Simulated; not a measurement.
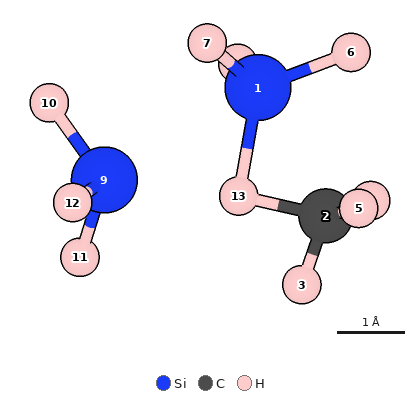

Fig. 1: The structure as given in the input (ball-and-stick view, seen on its broad side; atoms are numbered from 1 in the order of the input).

# CH$_{10}$Si$_{2}$: molecular dynamics (part 1 of 3)

- system: CH$_{10}$Si$_{2}$
- method: RKS PBE0/def2-SVP

It belongs to a series of runs on one base structure; here: dynamics from the highest image of the converged band. Figures and captions count atoms from 1; the log counts them from 0 in places.

**Input file**
```yaml
crystal:
  periodic: [false, false, false]
  atoms:
    - { symbol: Si, position_ang: [-0.215121, -0.018168, 0.13658] }
    - { symbol: C, position_ang: [0.299327, 0.071193, 2.265969] }
    - { symbol: H, position_ang: [-0.318396, 0.116785, 3.181439] }
    - { symbol: H, position_ang: [0.855123, -0.876787, 2.257202] }
    - { symbol: H, position_ang: [0.972411, 0.938684, 2.239278] }
    - { symbol: H, position_ang: [1.297815, -0.055996, -0.025306] }
    - { symbol: H, position_ang: [-0.584319, 1.126335, -0.761298] }
    - { symbol: H, position_ang: [-0.667189, -1.389022, -0.229781] }
    - { symbol: Si, position_ang: [-2.774792, 0.441534, 0.887682] }
    - { symbol: H, position_ang: [-3.363255, 0.015453, -0.428286] }
    - { symbol: H, position_ang: [-3.567942, -0.25779, 1.961501] }
    - { symbol: H, position_ang: [-3.068259, 1.910918, 1.028818] }
    - { symbol: H, position_ang: [-0.890403, 0.19776, 1.641203] }
basis:
  gaussian: { orbitals: def2-SVP }
hamiltonian:
  xc: pbe0
md:
  timestep: 0.5
  n_steps: 200
  ensemble: nve
  temperature: 100.0
  initial_velocities: maxwell_boltzmann
  seed: 11896
```

Machine: 2 threads of Arm Neoverse V2, 24 GiB of memory available, shared host.

Command:
```bash
dft run input.yaml --threads 2 --pin off --max-ram 3072MiB --backend cpu --events-out ev --progress --plain --runs-dir out
```

**What the program printed**
```
Engine: dft, aarch64-unknown-linux-gnu
Functional definition: PBE0
  parameter a = 0.25
  parameter kappa = 0.804
  parameter beta = 0.06672455060314922
  exchange = (1 - a)*pbe_x(kappa = kappa, mu = beta*pi^2/3) + a*exact_x
  correlation = pbe_c(beta = beta)
1068 factors; integrals over basis functions are off by at most 4.4e-4 eV
mean field evaluation 1: about -16934.0336 eV, gradient 3.6e1 eV
mean field evaluation 2: about -16932.3028 eV, gradient 4.2e1 eV
mean field evaluation 4: about -16937.2785 eV, gradient 1.2e0 eV
mean field evaluation 8: about -16937.2918 eV, gradient 1.2e-2 eV
mean field -16937.29185062 eV, -622.4339950017 hartree, gradient 2.2e-5 eV, S^2 0.000000; 0 other end points of the search recorded, 0 dependent functions left out
the calculation of the forces begins
reference -16937.29188121 eV, -622.4339961256 hartree; 22, 22 occupied and 78, 78 virtual orbitals, 1068 factors
md step     0: t =     0.00 fs  T =   100.0 K  F+E_penalty+E_count = -16937.29185062 eV  E_kin = 0.142186 eV  conserved = -16937.14966462 eV  (23 SCF iters)
these checks for a lower state are left out or cut short: starts, cluster_reference, orbital_swaps, neighbouring_geometries, increment
1068 factors; integrals over basis functions are off by at most 4.3e-4 eV
mean field evaluation 16: about -16937.2887 eV, gradient 5.5e-1 eV
mean field -16937.28992575 eV, -622.4339242638 hartree, gradient 1.4e-5 eV, S^2 0.000000; 0 other end points of the search recorded, 0 dependent functions left out
the calculation of the forces begins
reference -16937.28995634 eV, -622.4339253879 hartree; 22, 22 occupied and 78, 78 virtual orbitals, 1068 factors
md step     1: t =     0.50 fs  T =    98.7 K  F+E_penalty+E_count = -16937.28992575 eV  E_kin = 0.140288 eV  conserved = -16937.14963794 eV  (23 SCF iters)
[... from here on the SCF iterations and repeated set-up lines of each step are left out, up to the last step ...]
md step     2: t =     1.00 fs  T =    94.7 K  F+E_penalty+E_count = -16937.28420561 eV  E_kin = 0.134648 eV  conserved = -16937.14955764 eV  (23 SCF iters)
md step     3: t =     1.50 fs  T =    89.0 K  F+E_penalty+E_count = -16937.27596319 eV  E_kin = 0.126516 eV  conserved = -16937.14944759 eV  (24 SCF iters)
md step     4: t =     2.00 fs  T =    82.7 K  F+E_penalty+E_count = -16937.26693266 eV  E_kin = 0.117591 eV  conserved = -16937.14934132 eV  (23 SCF iters)
md step     5: t =     2.50 fs  T =    77.0 K  F+E_penalty+E_count = -16937.25878694 eV  E_kin = 0.109516 eV  conserved = -16937.14927056 eV  (24 SCF iters)
md step     6: t =     3.00 fs  T =    72.7 K  F+E_penalty+E_count = -16937.25264565 eV  E_kin = 0.103393 eV  conserved = -16937.14925307 eV  (22 SCF iters)
md step     7: t =     3.50 fs  T =    70.0 K  F+E_penalty+E_count = -16937.24879815 eV  E_kin = 0.099512 eV  conserved = -16937.14928658 eV  (23 SCF iters)
md step     8: t =     4.00 fs  T =    68.5 K  F+E_penalty+E_count = -16937.24673771 eV  E_kin = 0.097387 eV  conserved = -16937.14935107 eV  (23 SCF iters)
md step     9: t =     4.50 fs  T =    67.6 K  F+E_penalty+E_count = -16937.24547080 eV  E_kin = 0.096053 eV  conserved = -16937.14941821 eV  (24 SCF iters)
md step    10: t =     5.00 fs  T =    66.5 K  F+E_penalty+E_count = -16937.24395772 eV  E_kin = 0.094495 eV  conserved = -16937.14946259 eV  (23 SCF iters)
md step    11: t =     5.50 fs  T =    64.7 K  F+E_penalty+E_count = -16937.24151130 eV  E_kin = 0.092041 eV  conserved = -16937.14946984 eV  (24 SCF iters)
md step    12: t =     6.00 fs  T =    62.3 K  F+E_penalty+E_count = -16937.23802460 eV  E_kin = 0.088585 eV  conserved = -16937.14943988 eV  (24 SCF iters)
md step    13: t =     6.50 fs  T =    59.5 K  F+E_penalty+E_count = -16937.23397521 eV  E_kin = 0.084590 eV  conserved = -16937.14938519 eV  (23 SCF iters)
md step    14: t =     7.00 fs  T =    56.9 K  F+E_penalty+E_count = -16937.23023031 eV  E_kin = 0.080904 eV  conserved = -16937.14932588 eV  (23 SCF iters)
md step    15: t =     7.50 fs  T =    55.2 K  F+E_penalty+E_count = -16937.22773205 eV  E_kin = 0.078449 eV  conserved = -16937.14928286 eV  (22 SCF iters)
md step    16: t =     8.00 fs  T =    54.8 K  F+E_penalty+E_count = -16937.22717298 eV  E_kin = 0.077904 eV  conserved = -16937.14926900 eV  (22 SCF iters)
md step    17: t =     8.50 fs  T =    55.9 K  F+E_penalty+E_count = -16937.22878189 eV  E_kin = 0.079494 eV  conserved = -16937.14928830 eV  (22 SCF iters)
md step    18: t =     9.00 fs  T =    58.3 K  F+E_penalty+E_count = -16937.23228322 eV  E_kin = 0.082953 eV  conserved = -16937.14932973 eV  (23 SCF iters)
md step    19: t =     9.50 fs  T =    61.7 K  F+E_penalty+E_count = -16937.23706231 eV  E_kin = 0.087689 eV  conserved = -16937.14937335 eV  (24 SCF iters)
md step    20: t =    10.00 fs  T =    65.5 K  F+E_penalty+E_count = -16937.24247010 eV  E_kin = 0.093072 eV  conserved = -16937.14939823 eV  (24 SCF iters)
md step    21: t =    10.50 fs  T =    69.5 K  F+E_penalty+E_count = -16937.24815636 eV  E_kin = 0.098767 eV  conserved = -16937.14938892 eV  (23 SCF iters)
md step    22: t =    11.00 fs  T =    73.8 K  F+E_penalty+E_count = -16937.25430702 eV  E_kin = 0.104964 eV  conserved = -16937.14934302 eV  (22 SCF iters)
md step    23: t =    11.50 fs  T =    79.1 K  F+E_penalty+E_count = -16937.26167604 eV  E_kin = 0.112402 eV  conserved = -16937.14927393 eV  (22 SCF iters)
md step    24: t =    12.00 fs  T =    85.9 K  F+E_penalty+E_count = -16937.27137037 eV  E_kin = 0.122163 eV  conserved = -16937.14920777 eV  (22 SCF iters)
md step    25: t =    12.50 fs  T =    95.1 K  F+E_penalty+E_count = -16937.28444157 eV  E_kin = 0.135268 eV  conserved = -16937.14917358 eV  (22 SCF iters)
md step    26: t =    13.00 fs  T =   107.1 K  F+E_penalty+E_count = -16937.30143664 eV  E_kin = 0.152246 eV  conserved = -16937.14919044 eV  (22 SCF iters)
md step    27: t =    13.50 fs  T =   121.6 K  F+E_penalty+E_count = -16937.32210460 eV  E_kin = 0.172847 eV  conserved = -16937.14925731 eV  (22 SCF iters)
md step    28: t =    14.00 fs  T =   137.9 K  F+E_penalty+E_count = -16937.34540869 eV  E_kin = 0.196055 eV  conserved = -16937.14935418 eV  (22 SCF iters)
md step    29: t =    14.50 fs  T =   155.0 K  F+E_penalty+E_count = -16937.36984884 eV  E_kin = 0.220402 eV  conserved = -16937.14944708 eV  (22 SCF iters)
md step    30: t =    15.00 fs  T =   171.9 K  F+E_penalty+E_count = -16937.39397710 eV  E_kin = 0.244472 eV  conserved = -16937.14950528 eV  (24 SCF iters)
md step    31: t =    15.50 fs  T =   188.0 K  F+E_penalty+E_count = -16937.41688980 eV  E_kin = 0.267380 eV  conserved = -16937.14950961 eV  (24 SCF iters)
md step    32: t =    16.00 fs  T =   203.3 K  F+E_penalty+E_count = -16937.43853149 eV  E_kin = 0.289073 eV  conserved = -16937.14945805 eV  (24 SCF iters)
md step    33: t =    16.50 fs  T =   218.3 K  F+E_penalty+E_count = -16937.45972276 eV  E_kin = 0.310356 eV  conserved = -16937.14936627 eV  (24 SCF iters)
md step    34: t =    17.00 fs  T =   234.0 K  F+E_penalty+E_count = -16937.48192010 eV  E_kin = 0.332659 eV  conserved = -16937.14926123 eV  (24 SCF iters)
md step    35: t =    17.50 fs  T =   251.5 K  F+E_penalty+E_count = -16937.50679645 eV  E_kin = 0.357623 eV  conserved = -16937.14917311 eV  (24 SCF iters)
md step    36: t =    18.00 fs  T =   271.9 K  F+E_penalty+E_count = -16937.53576877 eV  E_kin = 0.386642 eV  conserved = -16937.14912668 eV  (24 SCF iters)
md step    37: t =    18.50 fs  T =   295.7 K  F+E_penalty+E_count = -16937.56961001 eV  E_kin = 0.420476 eV  conserved = -16937.14913431 eV  (24 SCF iters)
md step    38: t =    19.00 fs  T =   322.9 K  F+E_penalty+E_count = -16937.60825855 eV  E_kin = 0.459067 eV  conserved = -16937.14919183 eV  (24 SCF iters)
md step    39: t =    19.50 fs  T =   352.8 K  F+E_penalty+E_count = -16937.65088449 eV  E_kin = 0.501605 eV  conserved = -16937.14927985 eV  (24 SCF iters)
md step    40: t =    20.00 fs  T =   384.6 K  F+E_penalty+E_count = -16937.69619509 eV  E_kin = 0.546826 eV  conserved = -16937.14936922 eV  (24 SCF iters)
md step    41: t =    20.50 fs  T =   417.4 K  F+E_penalty+E_count = -16937.74288939 eV  E_kin = 0.593459 eV  conserved = -16937.14943040 eV  (24 SCF iters)
md step    42: t =    21.00 fs  T =   450.6 K  F+E_penalty+E_count = -16937.79011903 eV  E_kin = 0.640676 eV  conserved = -16937.14944269 eV  (24 SCF iters)
md step    43: t =    21.50 fs  T =   484.2 K  F+E_penalty+E_count = -16937.83780105 eV  E_kin = 0.688398 eV  conserved = -16937.14940304 eV  (24 SCF iters)
md step    44: t =    22.00 fs  T =   518.6 K  F+E_penalty+E_count = -16937.88665637 eV  E_kin = 0.737328 eV  conserved = -16937.14932843 eV  (24 SCF iters)
md step    45: t =    22.50 fs  T =   554.7 K  F+E_penalty+E_count = -16937.93793857 eV  E_kin = 0.788688 eV  conserved = -16937.14925097 eV  (23 SCF iters)
md step    46: t =    23.00 fs  T =   593.4 K  F+E_penalty+E_count = -16937.99293746 eV  E_kin = 0.843735 eV  conserved = -16937.14920271 eV  (23 SCF iters)
md step    47: t =    23.50 fs  T =   635.3 K  F+E_penalty+E_count = -16938.05246822 eV  E_kin = 0.903263 eV  conserved = -16937.14920525 eV  (24 SCF iters)
md step    48: t =    24.00 fs  T =   680.3 K  F+E_penalty+E_count = -16938.11655688 eV  E_kin = 0.967303 eV  conserved = -16937.14925375 eV  (24 SCF iters)
md step    49: t =    24.50 fs  T =   728.0 K  F+E_penalty+E_count = -16938.18448638 eV  E_kin = 1.035158 eV  conserved = -16937.14932808 eV  (24 SCF iters)
md step    50: t =    25.00 fs  T =   777.7 K  F+E_penalty+E_count = -16938.25513690 eV  E_kin = 1.105741 eV  conserved = -16937.14939592 eV  (24 SCF iters)
md step    51: t =    25.50 fs  T =   828.5 K  F+E_penalty+E_count = -16938.32747382 eV  E_kin = 1.178042 eV  conserved = -16937.14943187 eV  (24 SCF iters)
md step    52: t =    26.00 fs  T =   880.2 K  F+E_penalty+E_count = -16938.40094493 eV  E_kin = 1.251519 eV  conserved = -16937.14942632 eV  (24 SCF iters)
md step    53: t =    26.50 fs  T =   932.8 K  F+E_penalty+E_count = -16938.47563895 eV  E_kin = 1.326251 eV  conserved = -16937.14938753 eV  (23 SCF iters)
md step    54: t =    27.00 fs  T =   986.6 K  F+E_penalty+E_count = -16938.55216516 eV  E_kin = 1.402828 eV  conserved = -16937.14933704 eV  (23 SCF iters)
md step    55: t =    27.50 fs  T =  1042.3 K  F+E_penalty+E_count = -16938.63132015 eV  E_kin = 1.482018 eV  conserved = -16937.14930174 eV  (23 SCF iters)
md step    56: t =    28.00 fs  T =  1100.2 K  F+E_penalty+E_count = -16938.71366987 eV  E_kin = 1.564366 eV  conserved = -16937.14930429 eV  (22 SCF iters)
md step    57: t =    28.50 fs  T =  1160.3 K  F+E_penalty+E_count = -16938.79919422 eV  E_kin = 1.649838 eV  conserved = -16937.14935579 eV  (23 SCF iters)
md step    58: t =    29.00 fs  T =  1222.1 K  F+E_penalty+E_count = -16938.88711299 eV  E_kin = 1.737660 eV  conserved = -16937.14945260 eV  (22 SCF iters)
md step    59: t =    29.50 fs  T =  1284.5 K  F+E_penalty+E_count = -16938.97595009 eV  E_kin = 1.826375 eV  conserved = -16937.14957483 eV  (22 SCF iters)
md step    60: t =    30.00 fs  T =  1346.2 K  F+E_penalty+E_count = -16939.06383196 eV  E_kin = 1.914137 eV  conserved = -16937.14969459 eV  (22 SCF iters)
md step    61: t =    30.50 fs  T =  1406.0 K  F+E_penalty+E_count = -16939.14892886 eV  E_kin = 1.999148 eV  conserved = -16937.14978102 eV  (24 SCF iters)
md step    62: t =    31.00 fs  T =  1463.0 K  F+E_penalty+E_count = -16939.22992687 eV  E_kin = 2.080114 eV  conserved = -16937.14981319 eV  (22 SCF iters)
md step    63: t =    31.50 fs  T =  1516.7 K  F+E_penalty+E_count = -16939.30637206 eV  E_kin = 2.156589 eV  conserved = -16937.14978290 eV  (22 SCF iters)
md step    64: t =    32.00 fs  T =  1567.7 K  F+E_penalty+E_count = -16939.37877884 eV  E_kin = 2.229076 eV  conserved = -16937.14970308 eV  (22 SCF iters)
md step    65: t =    32.50 fs  T =  1616.8 K  F+E_penalty+E_count = -16939.44842098 eV  E_kin = 2.298816 eV  conserved = -16937.14960462 eV  (22 SCF iters)
md step    66: t =    33.00 fs  T =  1664.9 K  F+E_penalty+E_count = -16939.51684673 eV  E_kin = 2.367320 eV  conserved = -16937.14952703 eV  (22 SCF iters)
md step    67: t =    33.50 fs  T =  1713.1 K  F+E_penalty+E_count = -16939.58526859 eV  E_kin = 2.435766 eV  conserved = -16937.14950246 eV  (22 SCF iters)
md step    68: t =    34.00 fs  T =  1761.4 K  F+E_penalty+E_count = -16939.65406332 eV  E_kin = 2.504520 eV  conserved = -16937.14954334 eV  (22 SCF iters)
md step    69: t =    34.50 fs  T =  1809.6 K  F+E_penalty+E_count = -16939.72258627 eV  E_kin = 2.572950 eV  conserved = -16937.14963643 eV  (23 SCF iters)
md step    70: t =    35.00 fs  T =  1856.5 K  F+E_penalty+E_count = -16939.78938035 eV  E_kin = 2.639632 eV  conserved = -16937.14974872 eV  (23 SCF iters)
md step    71: t =    35.50 fs  T =  1900.9 K  F+E_penalty+E_count = -16939.85268406 eV  E_kin = 2.702842 eV  conserved = -16937.14984234 eV  (23 SCF iters)
md step    72: t =    36.00 fs  T =  1941.9 K  F+E_penalty+E_count = -16939.91102139 eV  E_kin = 2.761133 eV  conserved = -16937.14988816 eV  (23 SCF iters)
md step    73: t =    36.50 fs  T =  1978.9 K  F+E_penalty+E_count = -16939.96365496 eV  E_kin = 2.813779 eV  conserved = -16937.14987633 eV  (22 SCF iters)
md step    74: t =    37.00 fs  T =  2012.1 K  F+E_penalty+E_count = -16940.01075639 eV  E_kin = 2.860942 eV  conserved = -16937.14981390 eV  (22 SCF iters)
md step    75: t =    37.50 fs  T =  2042.1 K  F+E_penalty+E_count = -16940.05328594 eV  E_kin = 2.903561 eV  conserved = -16937.14972463 eV  (23 SCF iters)
md step    76: t =    38.00 fs  T =  2069.8 K  F+E_penalty+E_count = -16940.09264060 eV  E_kin = 2.943006 eV  conserved = -16937.14963471 eV  (23 SCF iters)
md step    77: t =    38.50 fs  T =  2096.3 K  F+E_penalty+E_count = -16940.13022759 eV  E_kin = 2.980660 eV  conserved = -16937.14956791 eV  (23 SCF iters)
md step    78: t =    39.00 fs  T =  2122.3 K  F+E_penalty+E_count = -16940.16709106 eV  E_kin = 3.017554 eV  conserved = -16937.14953706 eV  (22 SCF iters)
md step    79: t =    39.50 fs  T =  2148.0 K  F+E_penalty+E_count = -16940.20370630 eV  E_kin = 3.054164 eV  conserved = -16937.14954261 eV  (22 SCF iters)
md step    80: t =    40.00 fs  T =  2173.5 K  F+E_penalty+E_count = -16940.23997416 eV  E_kin = 3.090402 eV  conserved = -16937.14957263 eV  (22 SCF iters)
md step    81: t =    40.50 fs  T =  2198.4 K  F+E_penalty+E_count = -16940.27539800 eV  E_kin = 3.125788 eV  conserved = -16937.14960956 eV  (23 SCF iters)
md step    82: t =    41.00 fs  T =  2222.3 K  F+E_penalty+E_count = -16940.30936874 eV  E_kin = 3.159735 eV  conserved = -16937.14963348 eV  (22 SCF iters)
md step    83: t =    41.50 fs  T =  2244.8 K  F+E_penalty+E_count = -16940.34147698 eV  E_kin = 3.191847 eV  conserved = -16937.14962949 eV  (22 SCF iters)
md step    84: t =    42.00 fs  T =  2266.2 K  F+E_penalty+E_count = -16940.37174588 eV  E_kin = 3.222153 eV  conserved = -16937.14959314 eV  (22 SCF iters)
md step    85: t =    42.50 fs  T =  2286.6 K  F+E_penalty+E_count = -16940.40069627 eV  E_kin = 3.251162 eV  conserved = -16937.14953419 eV  (23 SCF iters)
md step    86: t =    43.00 fs  T =  2306.6 K  F+E_penalty+E_count = -16940.42919474 eV  E_kin = 3.279721 eV  conserved = -16937.14947414 eV  (23 SCF iters)
md step    87: t =    43.50 fs  T =  2327.0 K  F+E_penalty+E_count = -16940.45811746 eV  E_kin = 3.308678 eV  conserved = -16937.14943953 eV  (22 SCF iters)
md step    88: t =    44.00 fs  T =  2348.0 K  F+E_penalty+E_count = -16940.48794235 eV  E_kin = 3.338492 eV  conserved = -16937.14945045 eV  (21 SCF iters)
md step    89: t =    44.50 fs  T =  2369.4 K  F+E_penalty+E_count = -16940.51844203 eV  E_kin = 3.368932 eV  conserved = -16937.14951018 eV  (21 SCF iters)
md step    90: t =    45.00 fs  T =  2390.6 K  F+E_penalty+E_count = -16940.54863221 eV  E_kin = 3.399029 eV  conserved = -16937.14960288 eV  (23 SCF iters)
md step    91: t =    45.50 fs  T =  2410.5 K  F+E_penalty+E_count = -16940.57702489 eV  E_kin = 3.427327 eV  conserved = -16937.14969838 eV  (22 SCF iters)
md step    92: t =    46.00 fs  T =  2428.0 K  F+E_penalty+E_count = -16940.60210034 eV  E_kin = 3.452337 eV  conserved = -16937.14976371 eV  (22 SCF iters)
md step    93: t =    46.50 fs  T =  2442.6 K  F+E_penalty+E_count = -16940.62280934 eV  E_kin = 3.473032 eV  conserved = -16937.14977759 eV  (22 SCF iters)
md step    94: t =    47.00 fs  T =  2453.9 K  F+E_penalty+E_count = -16940.63890118 eV  E_kin = 3.489163 eV  conserved = -16937.14973819 eV  (22 SCF iters)
md step    95: t =    47.50 fs  T =  2462.5 K  F+E_penalty+E_count = -16940.65095722 eV  E_kin = 3.501295 eV  conserved = -16937.14966248 eV  (22 SCF iters)
md step    96: t =    48.00 fs  T =  2469.0 K  F+E_penalty+E_count = -16940.66013280 eV  E_kin = 3.510553 eV  conserved = -16937.14957965 eV  (22 SCF iters)
md step    97: t =    48.50 fs  T =  2474.4 K  F+E_penalty+E_count = -16940.66771164 eV  E_kin = 3.518193 eV  conserved = -16937.14951828 eV  (22 SCF iters)
md step    98: t =    49.00 fs  T =  2479.2 K  F+E_penalty+E_count = -16940.67464439 eV  E_kin = 3.525144 eV  conserved = -16937.14950017 eV  (22 SCF iters)
md step    99: t =    49.50 fs  T =  2483.8 K  F+E_penalty+E_count = -16940.68121263 eV  E_kin = 3.531681 eV  conserved = -16937.14953185 eV  (22 SCF iters)
md step   100: t =    50.00 fs  T =  2487.8 K  F+E_penalty+E_count = -16940.68692396 eV  E_kin = 3.537320 eV  conserved = -16937.14960412 eV  (22 SCF iters)
md step   101: t =    50.50 fs  T =  2490.4 K  F+E_penalty+E_count = -16940.69065127 eV  E_kin = 3.540956 eV  conserved = -16937.14969575 eV  (22 SCF iters)
md step   102: t =    51.00 fs  T =  2490.5 K  F+E_penalty+E_count = -16940.69096307 eV  E_kin = 3.541184 eV  conserved = -16937.14977926 eV  (21 SCF iters)
md step   103: t =    51.50 fs  T =  2487.4 K  F+E_penalty+E_count = -16940.68655107 eV  E_kin = 3.536721 eV  conserved = -16937.14983011 eV  (22 SCF iters)
md step   104: t =    52.00 fs  T =  2480.4 K  F+E_penalty+E_count = -16940.67663224 eV  E_kin = 3.526803 eV  conserved = -16937.14982969 eV  (22 SCF iters)
md step   105: t =    52.50 fs  T =  2469.6 K  F+E_penalty+E_count = -16940.66122777 eV  E_kin = 3.511454 eV  conserved = -16937.14977393 eV  (22 SCF iters)
```

Run time: the PBE0/def2-SVP dynamics run behind this (13 atoms in its input) took 5.5 min (wall time) on 2 threads of Arm Neoverse V2. The machine was shared with other jobs. The program was a development build.
